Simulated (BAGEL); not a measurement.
# C2H3Cl3 (1,1,2-trichloroethane) at HF/6-31G(d) (density fitting with cc-pvqz-jkfit, spherical functions)

What is the energy change on altering one bond length of C2H3Cl3 (1,1,2-trichloroethane) at HF/6-31G* (density fitting with cc-pvqz-jkfit, spherical functions)? 

The calculation is run with BAGEL 1.2.2.

6 further runs of the same task are left out: 6 that didn't finish.

### Step 1. The system as given

The species is C2H3Cl3 (8 atoms), meant as a singlet with charge 0. SMILES: `ClCC(Cl)Cl`. The shape is that of a PBE0-D4/def2-TZVP optimisation. This is one conformer, not always the lowest.

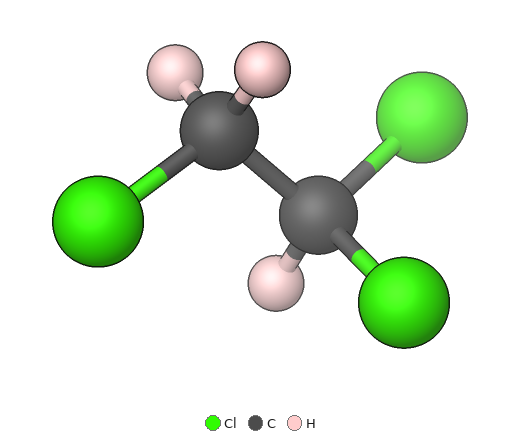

Viewed from a chosen angle; chlorine green, carbon dark grey, hydrogen pink.

### Step 2. A single-point energy at HF/6-31G(d) (density fitting with cc-pvqz-jkfit, spherical functions)

File job.json:

```json
{ "bagel": [

{
  "title": "molecule",
  "basis": "6-31gs.json",
  "df_basis": "cc-pvqz-jkfit",
  "angstrom": true,
  "geometry": [
    { "atom": "Cl", "xyz": [      -1.675740,      -1.047510,       0.874310 ] },
    { "atom": "C", "xyz": [      -0.760160,       0.199870,       0.011480 ] },
    { "atom": "C", "xyz": [       0.694480,      -0.183730,      -0.121540 ] },
    { "atom": "Cl", "xyz": [       1.509660,      -0.229700,       1.442780 ] },
    { "atom": "Cl", "xyz": [       1.472470,       0.987920,      -1.205610 ] },
    { "atom": "H", "xyz": [      -1.194200,       0.300290,      -0.982150 ] },
    { "atom": "H", "xyz": [      -0.857800,       1.138580,       0.554200 ] },
    { "atom": "H", "xyz": [       0.811260,      -1.165710,      -0.573470 ] }
  ]
},

{
  "title": "hf"
},

{
  "title": "print",
  "file": "orbitals.molden",
  "orbitals": true
}

]}
```

The basis set 6-31G* is read from a file made from the Basis Set Exchange's data (not shown).

Launch:

```bash
$ BAGEL_NUM_THREADS=1 BAGEL job.json > job.out
```

Output:

```text
* using 1 threads per process

  ===============================================================
  ===============================================================

  *** Geometry ***

  { "atom" : "Cl", "xyz" : [     -3.166690,     -1.979507,      1.652206 ] },
  { "atom" : "C", "xyz" : [     -1.436494,      0.377700,      0.021694 ] },
  { "atom" : "C", "xyz" : [      1.312377,     -0.347199,     -0.229677 ] },
  { "atom" : "Cl", "xyz" : [      2.852844,     -0.434070,      2.726459 ] },
  { "atom" : "Cl", "xyz" : [      2.782565,      1.866898,     -2.278273 ] },
  { "atom" : "H", "xyz" : [     -2.256711,      0.567466,     -1.855995 ] },
  { "atom" : "H", "xyz" : [     -1.621007,      2.151604,      1.047286 ] },
  { "atom" : "H", "xyz" : [      1.533059,     -2.202873,     -1.083701 ] },

  Number of auxiliary basis functions:      809

  Since a DF basis is specified, we compute 2- and 3-index integrals:
    o Being stored without compression. Storage requirement is 0.050 GB

  Number of basis functions:       88
  Number of electrons      :       66

    * METHOD: MOLECULE                             0.83

  *** RHF ***

  === Nuclear Repulsion ===
   342.3267611201

      * DIIS with orbital gradients will be used.

  === RHF iteration (6-31gs.json) ===
      0      -1455.82763781          0.00979138           0.27
      1      -1455.89521579          0.00517060           0.26
      2      -1455.91155277          0.00146181           0.26
      3      -1455.91352300          0.00021790           0.21
      4      -1455.91359842          0.00007399           0.27
      5      -1455.91360855          0.00002070           0.26
      6      -1455.91360923          0.00000601           0.26
      7      -1455.91360929          0.00000211           0.21
      8      -1455.91360929          0.00000061           0.27
      9      -1455.91360929          0.00000024           0.27
     10      -1455.91360929          0.00000008           0.27
     11      -1455.91360929          0.00000003           0.22
     12      -1455.91360929          0.00000001           0.27
    * SCF iteration converged.

    * Permanent dipole moment:
           (    0.263877,    -0.104866,     0.516641) a.u.

    * METHOD: HF                                   3.64

    * METHOD: PRINT                                0.01

  ===============================================================
```

It took 4.8 s on 1 thread of Arm Neoverse V2, shared host; peak memory 0.2 GiB.

### Step 3. The distorted shape

File input.json:

```json
{ "bagel" : [

{
  "title" : "molecule",
  "basis" : "6-31gs.json",
  "df_basis" : "cc-pvqz-jkfit",
  "angstrom" : true,
  "geometry" : [
    { "atom" : "Cl", "xyz" : [      -1.815876,       0.130865,       1.416626 ] },
    { "atom" : "C", "xyz" : [      -0.900296,       1.378245,       0.553796 ] },
    { "atom" : "C", "xyz" : [       0.554344,       0.994645,       0.420776 ] },
    { "atom" : "Cl", "xyz" : [       1.369524,       0.948675,       1.985096 ] },
    { "atom" : "Cl", "xyz" : [       1.332334,       2.166295,      -0.663294 ] },
    { "atom" : "H", "xyz" : [      -1.334336,       1.478665,      -0.439834 ] },
    { "atom" : "H", "xyz" : [      -0.997936,       2.316955,       1.096516 ] },
    { "atom" : "H", "xyz" : [       0.811260,      -1.165710,      -0.573470 ] }
  ]
},

{ "title" : "hf" },

{ "title" : "print", "file" : "orbitals.molden", "orbitals" : true }

]}
```

The basis set 6-31G* is read from a file made from the Basis Set Exchange's data (not shown).

Launch:

```bash
$ BAGEL_NUM_THREADS=1 BAGEL input.json > input.out
```

Output:

```text
* using 1 threads per process

  ===============================================================
  ===============================================================

  *** Geometry ***

  { "atom" : "Cl", "xyz" : [     -3.431508,      0.247299,      2.677035 ] },
  { "atom" : "C", "xyz" : [     -1.701313,      2.604506,      1.046523 ] },
  { "atom" : "C", "xyz" : [      1.047558,      1.879607,      0.795151 ] },
  { "atom" : "Cl", "xyz" : [      2.588025,      1.792736,      3.751288 ] },
  { "atom" : "Cl", "xyz" : [      2.517746,      4.093704,     -1.253444 ] },
  { "atom" : "H", "xyz" : [     -2.521530,      2.794272,     -0.831166 ] },
  { "atom" : "H", "xyz" : [     -1.885826,      4.378410,      2.072115 ] },
  { "atom" : "H", "xyz" : [      1.533059,     -2.202873,     -1.083701 ] },

  Number of auxiliary basis functions:      809

  Since a DF basis is specified, we compute 2- and 3-index integrals:
    o Being stored without compression. Storage requirement is 0.050 GB

  Number of basis functions:       88
  Number of electrons      :       66

    * METHOD: MOLECULE                             0.79

  *** RHF ***

  === Nuclear Repulsion ===
   337.1841737526

      * DIIS with orbital gradients will be used.

  === RHF iteration (6-31gs.json) ===
      0      -1455.59560610          0.01068389           0.24
      1      -1455.65440607          0.00813138           0.24
      2      -1455.69390890          0.00196736           0.26
      3      -1455.69798138          0.00039984           0.26
      4      -1455.69829359          0.00014819           0.22
      5      -1455.69834646          0.00004875           0.25
      6      -1455.69835140          0.00001633           0.26
      7      -1455.69835186          0.00000525           0.26
      8      -1455.69835190          0.00000294           0.20
      9      -1455.69835190          0.00000131           0.26
     10      -1455.69835191          0.00000032           0.26
     11      -1455.69835191          0.00000013           0.26
     12      -1455.69835191          0.00000006           0.20
     13      -1455.69835191          0.00000002           0.26
     14      -1455.69835191          0.00000001           0.26
     15      -1455.69835191          0.00000001           0.26
    * SCF iteration converged.

    * Permanent dipole moment:
           (    0.233024,    -0.615104,     0.260594) a.u.

    * METHOD: HF                                   4.37

    * METHOD: PRINT                                0.01

  ===============================================================
```

Wall time 5.4 s (1 thread of Arm Neoverse V2, shared host); peak memory 0.2 GiB.

### Step 4. What came out

Level: HF/6-31G* (density fitting with cc-pvqz-jkfit, spherical functions).

| quantity | value |
| --- | --- |
| first shape: total energy | -1455.91361 Eh |
| first shape: dipole moment | 1.50 D |
| first shape: HOMO energy | -12.15 eV |
| first shape: LUMO energy | 4.08 eV |
| first shape: HOMO–LUMO gap | 16.23 eV |
| distorted shape: total energy | -1455.69835 Eh |
| distorted shape: dipole moment | 1.80 D |
| distorted shape: HOMO energy | -9.38 eV |
| distorted shape: LUMO energy | -0.69 eV |
| distorted shape: HOMO–LUMO gap | 8.69 eV |
| energy change with the C3–H8 bond stretched from 1.087 to 2.392 Å | 5.857 eV |

What this shows: One bond (distorted shape) is far stretched, which a spin-restricted single reference describes badly; a broken-symmetry solution may lie lower. With the C3–H8 bond stretched from 1.087 to 2.392 Å the energy rises by 5.86 eV (565 kJ/mol). The first shape isn't relaxed at this level, so the change isn't measured from a minimum. A restricted reference can't describe the breaking bond well at this length.
